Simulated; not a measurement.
# In3SbAs2: how the settings move a single-point run

Question: which choices in the input matter for In3SbAs2? The cell is built on a prototype (ordering on zincblende) and needn't be the phase found in nature.

Method: reference: DFT, PBEsol, plane waves, PAW.

5 further runs of the same task are left out: 1 for a known fault of the program, 4 that didn't finish.

### Step 1. The system as given

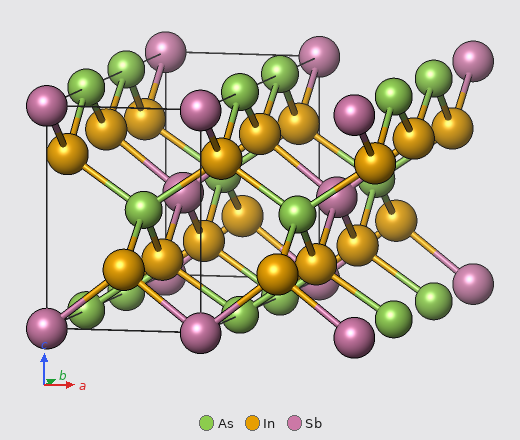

Start, viewed slightly off an axis; arsenic green, indium amber, antimony pink. 2×1×1 cells are drawn. Atoms on the faces are drawn again on the opposite ones. The cell drawn here is the conventional one.

As a file:

```cif
data_structure
_symmetry_space_group_name_H-M 'P 1'
_symmetry_Int_Tables_number 1
_cell_length_a 7.6662
_cell_length_b 7.6662
_cell_length_c 7.6662
_cell_angle_alpha 146.432
_cell_angle_beta 59.955
_cell_angle_gamma 131.871
_cell_volume 183.82
loop_
_atom_site_label
_atom_site_type_symbol
_atom_site_fract_x
_atom_site_fract_y
_atom_site_fract_z
_atom_site_occupancy
As1 As 0.33245 0.00072 0.33173 1
In1 In 0.56452 0.73927 0.82525 1
As2 As 0.66899 0.00072 0.66827 1
In2 In 0.91402 0.73927 0.17475 1
Sb1 Sb 0.99795 0.99795 0.00000 1
In3 In 0.27207 0.77207 0.50000 1
```

### Step 2. Reference

Contents of input.yaml:

```yaml
crystal:
  lattice:
    - [-2.2137428123, 6.640599904, 3.1259823306]
    - [2.2137428123, -6.640599904, 3.1259823306]
    - [2.2137428123, 6.640599904, -3.1259823306]
  atoms:
    - { symbol: As, position: [0.3324505953, 0.0007186209, 0.3317319743] }
    - { symbol: In, position: [0.5645207671, 0.7392722357, 0.8252485314] }
    - { symbol: As, position: [0.6689866466, 0.0007186209, 0.6682680257] }
    - { symbol: In, position: [0.9140237043, 0.7392722357, 0.1747514686] }
    - { symbol: Sb, position: [-0.0020519379, -0.0020519379, 0.0] }
    - { symbol: In, position: [0.2720702246, 0.7720702246, 0.5] }
kpoints:
  mp_grid: { grid: [6, 6, 6] }
hamiltonian:
  xc: pbesol
scf:
  occupations: { method: fermi_dirac, width: 0.02 }
  n_extra_bands: 5
output:
  forces: true
  stress: true
  eigenvalues: true
  write_density: true
  write_potential: true
  elf: true
  volumetric_format: npy
```

The run is started by

```sh
dft run input.yaml --threads 4 --pin off --max-ram 4608MiB --backend cpu --events-out ev --progress --plain --runs-dir out
```

Excerpt of the output:

```text
[...]
Basis set: ecut = 420 eV, 3635 PW (Γ), FFT grids on a1+a2, a2, a2+a3, exchange–correlation on 90×108×60 points (8 copies of the dense FFT grid, shifted against one another)
[...]
k-points: 46 of 216 (time reversal used)
[...]
SCF iter   1: F=—  HF=-32611.240696 eV  |F-HF|=—  |Δ(HF+E_count)|=         —  Δρ=4.27e-3  dr2=5.39e-2  ethr=1.77e-3  ⟨swp⟩=7.1  Hψ=8766  notcnv=0
preconditioner: auto → Kerker (q_TF=auto, 2.394 Å⁻¹)  [metal: Δε(μ)=0.033 eV  Ē_g=12.566 eV  σ=0.020 eV  W_gap=0.37  n_scr=38 (ndim 8)  ℏωp=20.1 eV  f_vac=0.112  D(μ)=0.27/eV (n_scr^D=0)]
SCF iter   2: F=—  HF=-32611.225692 eV  |F-HF|=—  |Δ(HF+E_count)|=   1.50e-2  Δρ=2.37e-3  dr2=2.00e-2  ethr=6.42e-5  ⟨swp⟩=2.1  Hψ=2808  notcnv=0  defer=42
[...]
SCF iter   8: F=—  HF=-32611.221579 eV  |F-HF|=—  |Δ(HF+E_count)|=   4.31e-7  Δρ=4.45e-6  dr2=1.10e-7  ethr=1.19e-10  ⟨swp⟩=14.2  Hψ=16772  notcnv=0
SCF iter   9: F=-32611.221579 eV  HF=-32611.221579 eV  |F-HF|=7.59e-9  |Δ(HF+E_count)|=   7.16e-8  Δρ=1.83e-6  dr2=2.74e-8  ethr=1.19e-10  ⟨swp⟩=8.2  Hψ=13819  notcnv=0
[...]
SCF converged after 9 iterations
Free energy (F): -32611.221579 eV
[...]
E sigma→0 (E₀):  -32611.221412 eV
[...]
Fermi energy:    7.242221 eV
[...]
  P = ⅓ Tr σ = -0.6662 GPa (-6.662 kbar)
[...]
```

Wall time 29 s (4 threads of Arm Neoverse N1, shared host); peak memory 0.68 GiB.

### Step 3. Changed: occupations.method gaussian, occupations.width 0.5

Edit input.yaml of step 2 so:

```diff
@@ -17,3 +17,3 @@
 scf:
-  occupations: { method: fermi_dirac, width: 0.02 }
+  occupations: { method: gaussian, width: 0.5 }
   n_extra_bands: 5
@@ -23,5 +23 @@
   eigenvalues: true
-  write_density: true
-  write_potential: true
-  elf: true
-  volumetric_format: npy
```

The run is started by

```sh
dft run input.yaml --threads 4 --pin off --max-ram 4608MiB --backend cpu --events-out ev --progress --plain --runs-dir out
```

Log (excerpt; [...] marks lines left out):

```text
Warning: RAYON_NUM_THREADS=4 ignored (pool sized by the plan → 4); use --threads N
[...]
scf.n_extra_bands = 5 over 42 filled bands (N_el = 84.0): the run solves 47 bands
[...]
Pseudopotentials: kind: paw
Pseudopotential: As, paw, valence charge 15, recommended cutoff 420 eV (normal), As.paw
Pseudopotential: In, paw, valence charge 13, recommended cutoff 420 eV (normal), In.paw
Pseudopotential: Sb, paw, valence charge 15, recommended cutoff 420 eV (normal), Sb.paw
Functional definition: PBEsol
[...]
Crystal: 6 atoms, lattice volume = 183.815 Å³
Basis set: ecut = 420 eV, 3635 PW (Γ), FFT grids on a1+a2, a2+a3, a3, exchange–correlation on 90×60×108 points (8 copies of the dense FFT grid, shifted against one another)
Bands: 47, of which v1, the nominal top of the filled ones, is band 42 counted from 1 (41 counted from 0)
Symmetry: 4 space group operations
Space group: Imm2 (ITA 44), of the structure as read, at distance tolerance 5.7e-5 Å
k-points: 46 of 216 (time reversal used)
[...]
SCF iter   1: F=—  HF=-32611.255353 eV  |F-HF|=—  |Δ(HF+E_count)|=         —  Δρ=4.36e-3  dr2=5.67e-2  ethr=1.77e-3  ⟨swp⟩=5.2  Hψ=7823  notcnv=0
[...]
SCF iter   8: F=-32611.234861 eV  HF=-32611.234861 eV  |F-HF|=4.20e-8  |Δ(HF+E_count)|=   3.75e-7  Δρ=4.24e-6  dr2=9.20e-8  ethr=1.19e-10  ⟨swp⟩=7.3  Hψ=9405  notcnv=0
[...]
SCF converged after 8 iterations
Free energy (F): -32611.234861 eV
[...]
E sigma→0 (E₀):  -32611.212916 eV
Entropy (-TS):   -0.043891 eV (-7.315 meV/atom)
Fermi energy:    7.473303 eV
[...]
--- Forces (eV/Å), atoms counted from 1 ---
  atom   1  As     0.00000000     0.00995861     0.00706190
  atom   2  In     0.00000000     0.00381437    -0.00792304
  atom   3  As     0.00000000    -0.00995861     0.00706190
  atom   4  In    -0.00000000    -0.00381437    -0.00792304
  atom   5  Sb    -0.00000000     0.00000000    -0.00706513
  atom   6  In    -0.00000000     0.00000000     0.00878963
[...]
--- Stress (GPa, compression-positive) ---
       -0.594050       0.000000      -0.000000
        0.000000      -0.623374       0.000000
       -0.000000       0.000000      -0.591257
  P = ⅓ Tr σ = -0.6029 GPa (-6.029 kbar)
--- Band table (eV; the first three rows and the last of 46) ---
[...]
```

It took 16 s on 4 threads of Arm Neoverse N1, shared host; peak memory 0.67 GiB.

Changing the smearing moves the energy by +1.4 meV/atom (σ→0 values).

### Step 4. Changed: occupations.method gaussian, occupations.width 0.05

Edit input.yaml of step 2 so:

```diff
@@ -17,3 +17,3 @@
 scf:
-  occupations: { method: fermi_dirac, width: 0.02 }
+  occupations: { method: gaussian, width: 0.05 }
   n_extra_bands: 5
@@ -23,5 +23 @@
   eigenvalues: true
-  write_density: true
-  write_potential: true
-  elf: true
-  volumetric_format: npy
```

The run is started by

```sh
dft run input.yaml --threads 4 --pin off --max-ram 4608MiB --backend cpu --events-out ev --progress --plain --runs-dir out
```

Log (excerpt; [...] marks lines left out):

```text
Warning: RAYON_NUM_THREADS=4 ignored (pool sized by the plan → 4); use --threads N
[...]
scf.n_extra_bands = 5 over 42 filled bands (N_el = 84.0): the run solves 47 bands
[...]
Pseudopotentials: kind: paw
Pseudopotential: As, paw, valence charge 15, recommended cutoff 420 eV (normal), As.paw
Pseudopotential: In, paw, valence charge 13, recommended cutoff 420 eV (normal), In.paw
Pseudopotential: Sb, paw, valence charge 15, recommended cutoff 420 eV (normal), Sb.paw
Functional definition: PBEsol
[...]
Crystal: 6 atoms, lattice volume = 183.815 Å³
Basis set: ecut = 420 eV, 3635 PW (Γ), FFT grids on a1+a2, a2+a3, a3, exchange–correlation on 90×60×108 points (8 copies of the dense FFT grid, shifted against one another)
Bands: 47, of which v1, the nominal top of the filled ones, is band 42 counted from 1 (41 counted from 0)
Symmetry: 4 space group operations
[...]
SCF iter   9: F=-32611.221578 eV  HF=-32611.221578 eV  |F-HF|=5.63e-9  |Δ(HF+E_count)|=   7.23e-8  Δρ=1.78e-6  dr2=2.64e-8  ethr=1.19e-10  ⟨swp⟩=4.0  Hψ=6708  notcnv=0
[...]
SCF converged after 9 iterations
Free energy (F): -32611.221578 eV
[...]
E sigma→0 (E₀):  -32611.221414 eV
Entropy (-TS):   -0.000328 eV (-0.055 meV/atom)
Fermi energy:    7.242811 eV
[...]
--- Forces (eV/Å), atoms counted from 1 ---
  atom   1  As     0.00000000     0.00634649     0.00304914
  atom   2  In     0.00000000     0.00646341     0.00109902
  atom   3  As     0.00000000    -0.00634649     0.00304914
  atom   4  In    -0.00000000    -0.00646341     0.00109902
  atom   5  Sb     0.00000000     0.00000000     0.00330499
  atom   6  In    -0.00000000     0.00000000    -0.01160140
[...]
--- Stress (GPa, compression-positive) ---
       -0.648994       0.000000      -0.000000
        0.000000      -0.671246       0.000000
       -0.000000       0.000000      -0.678408
  P = ⅓ Tr σ = -0.6662 GPa (-6.662 kbar)
--- Band table (eV; the first three rows and the last of 46) ---
[...]
```

It took 19 s on 4 threads of Arm Neoverse N1, shared host; peak memory 0.67 GiB.

Changing the smearing leaves the energy as it was (0.0 meV/atom).

### Step 5. Changing settings: preconditioner none

Edit input.yaml of step 2 so:

```diff
@@ -19,2 +19,3 @@
   n_extra_bands: 5
+  mixing: { preconditioner: none }
 output:
@@ -23,5 +24 @@
   eigenvalues: true
-  write_density: true
-  write_potential: true
-  elf: true
-  volumetric_format: npy
```

The run is started by

```sh
dft run input.yaml --threads 4 --pin off --max-ram 4608MiB --backend cpu --events-out ev --progress --plain --runs-dir out
```

Log (excerpt; [...] marks lines left out):

```text
Warning: RAYON_NUM_THREADS=4 ignored (pool sized by the plan → 4); use --threads N
[...]
scf.n_extra_bands = 5 over 42 filled bands (N_el = 84.0): the run solves 47 bands
[...]
Pseudopotentials: kind: paw
Pseudopotential: As, paw, valence charge 15, recommended cutoff 420 eV (normal), As.paw
Pseudopotential: In, paw, valence charge 13, recommended cutoff 420 eV (normal), In.paw
Pseudopotential: Sb, paw, valence charge 15, recommended cutoff 420 eV (normal), Sb.paw
Functional definition: PBEsol
[...]
Crystal: 6 atoms, lattice volume = 183.815 Å³
Basis set: ecut = 420 eV, 3635 PW (Γ), FFT grids on a1+a2, a2+a3, a3, exchange–correlation on 90×60×108 points (8 copies of the dense FFT grid, shifted against one another)
Bands: 47, of which v1, the nominal top of the filled ones, is band 42 counted from 1 (41 counted from 0)
Symmetry: 4 space group operations
[...]
SCF iter   8: F=-32611.221579 eV  HF=-32611.221579 eV  |F-HF|=6.77e-9  |Δ(HF+E_count)|=   2.97e-8  Δρ=2.08e-6  dr2=7.23e-9  ethr=1.19e-10  ⟨swp⟩=5.0  Hψ=7430  notcnv=0
[...]
SCF converged after 8 iterations
Free energy (F): -32611.221579 eV
[...]
E sigma→0 (E₀):  -32611.221412 eV
Entropy (-TS):   -0.000335 eV (-0.056 meV/atom)
Fermi energy:    7.242244 eV
[...]
--- Forces (eV/Å), atoms counted from 1 ---
  atom   1  As     0.00000000     0.00632258     0.00308721
  atom   2  In     0.00000000     0.00645889     0.00107532
  atom   3  As     0.00000000    -0.00632258     0.00308721
  atom   4  In    -0.00000000    -0.00645889     0.00107532
  atom   5  Sb     0.00000000     0.00000000     0.00337468
  atom   6  In    -0.00000000     0.00000000    -0.01170360
[...]
--- Stress (GPa, compression-positive) ---
       -0.648877       0.000000      -0.000000
        0.000000      -0.671311       0.000000
       -0.000000       0.000000      -0.678598
  P = ⅓ Tr σ = -0.6663 GPa (-6.663 kbar)
--- Band table (eV; the first three rows and the last of 46) ---
[...]
```

It took 17 s on 4 threads of Arm Neoverse N1, shared host; peak memory 0.67 GiB.

With the changed mixing the energy agrees within 0.5 meV/atom.

### Step 6. Changed: ecutwfc 250

Edit input.yaml of step 2 so:

```diff
@@ -23,5 +23,3 @@
   eigenvalues: true
-  write_density: true
-  write_potential: true
-  elf: true
-  volumetric_format: npy
+basis:
+  ecutwfc: 250
```

The run is started by

```sh
dft run input.yaml --threads 4 --pin off --max-ram 4608MiB --backend cpu --events-out ev --progress --plain --runs-dir out
```

Log (excerpt; [...] marks lines left out):

```text
Warning: basis.ecutwfc = 250 eV is below the records' recommended 420 eV, and the density's cutoff is lower with it unless basis.ecutrho_ratio is high enough to keep the records' density cutoff: compare with a run at a higher cutoff
Warning: RAYON_NUM_THREADS=4 ignored (pool sized by the plan → 4); use --threads N
[...]
scf.n_extra_bands = 5 over 42 filled bands (N_el = 84.0): the run solves 47 bands
[...]
Pseudopotentials: kind: paw
Pseudopotential: As, paw, valence charge 15, recommended cutoff 420 eV (normal), As.paw
Pseudopotential: In, paw, valence charge 13, recommended cutoff 420 eV (normal), In.paw
Pseudopotential: Sb, paw, valence charge 15, recommended cutoff 420 eV (normal), Sb.paw
Functional definition: PBEsol
[...]
Crystal: 6 atoms, lattice volume = 183.815 Å³
Basis set: ecut = 250 eV, 1625 PW (Γ), FFT grids on a1+a2, a2+a3, a3, exchange–correlation on 72×48×80 points (8 copies of the dense FFT grid, shifted against one another)
[...]
k-points: 46 of 216 (time reversal used)
[...]
SCF iter   1: F=—  HF=-32606.168806 eV  |F-HF|=—  |Δ(HF+E_count)|=         —  Δρ=1.80e-2  dr2=2.84e-1  ethr=1.77e-3  ⟨swp⟩=6.8  Hψ=7628  notcnv=0
[...]
SCF iter   9: F=-32605.860680 eV  HF=-32605.860680 eV  |F-HF|=2.22e-9  |Δ(HF+E_count)|=   3.94e-8  Δρ=2.12e-6  dr2=3.17e-8  ethr=1.19e-10  ⟨swp⟩=3.3  Hψ=6284  notcnv=0
[...]
SCF converged after 9 iterations
Free energy (F): -32605.860680 eV
[...]
E sigma→0 (E₀):  -32605.860512 eV
Entropy (-TS):   -0.000335 eV (-0.056 meV/atom)
Fermi energy:    7.257327 eV
[...]
--- Forces (eV/Å), atoms counted from 1 ---
  atom   1  As    -0.00000000     0.01515713    -0.00927083
  atom   2  In     0.00000000    -0.07951039    -0.04442438
  atom   3  As    -0.00000000    -0.01515713    -0.00927083
  atom   4  In    -0.00000000     0.07951039    -0.04442438
  atom   5  Sb     0.00000000     0.00000000     0.00617049
  atom   6  In     0.00000000     0.00000000     0.10121961
[...]
--- Stress (GPa, compression-positive) ---
       -0.639871       0.000000      -0.000000
        0.000000      -0.626673       0.000000
       -0.000000       0.000000      -0.564724
  P = ⅓ Tr σ = -0.6104 GPa (-6.104 kbar)
--- Band table (eV; the first three rows and the last of 46) ---
[...]
```

Run time: 10 s. Hardware: 4 threads of Arm Neoverse N1, shared host; peak memory 0.47 GiB.

Changing the cutoff moves the energy by +893.5 meV/atom, and the largest force goes from 0.01 to 0.10 eV/Å. The lower cutoff gives the higher energy: the smaller basis describes the state less well. The log warns that the cutoff is under what these potentials recommend, so the shift is basis error.

### Step 7. Comparison

| run | ending | energy change | pressure (GPa) | gap (eV) | force (eV/Å) | cycles | time |
| --- | --- | --- | --- | --- | --- | --- | --- |
| reference | converged | 0 | -0.7 | 0.03 | 0.01 | 9 | 29 s |
| 1: occupations.method gaussian, occupations.width 0.5 | converged | +1.4 meV/atom (σ→0) | -0.6 | 0.03 | 0.01 | 8 | 16 s |
| 2: occupations.method gaussian, occupations.width 0.05 | converged | 0.0 meV/atom (σ→0) | -0.7 | 0.03 | 0.01 | 9 | 19 s |
| 3: preconditioner none | converged | 0.0 meV/atom | -0.7 | 0.03 | 0.01 | 8 | 17 s |
| 4: ecutwfc 250 | converged | +893.5 meV/atom | -0.6 | 0.03 | 0.10 | 9 | 10 s |

Times don't compare one to one where runs were asked for different outputs or read a saved state (see the inputs); cycles may leave out searches for a lower state.

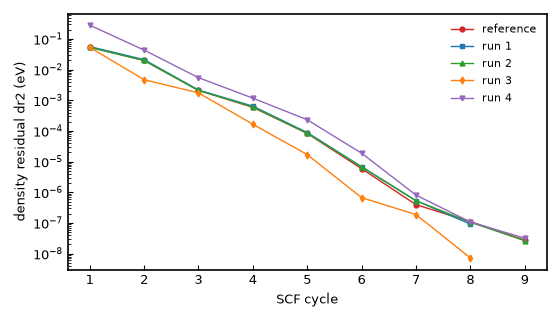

Residual by cycle in the longest SCF loop of each run; runs are numbered as in the table.

**Reading.** Run 4 ran under the cutoff that the potentials recommend, as the log warns, so basis error is mixed into its values, and swamps them where the cutoff is far short.
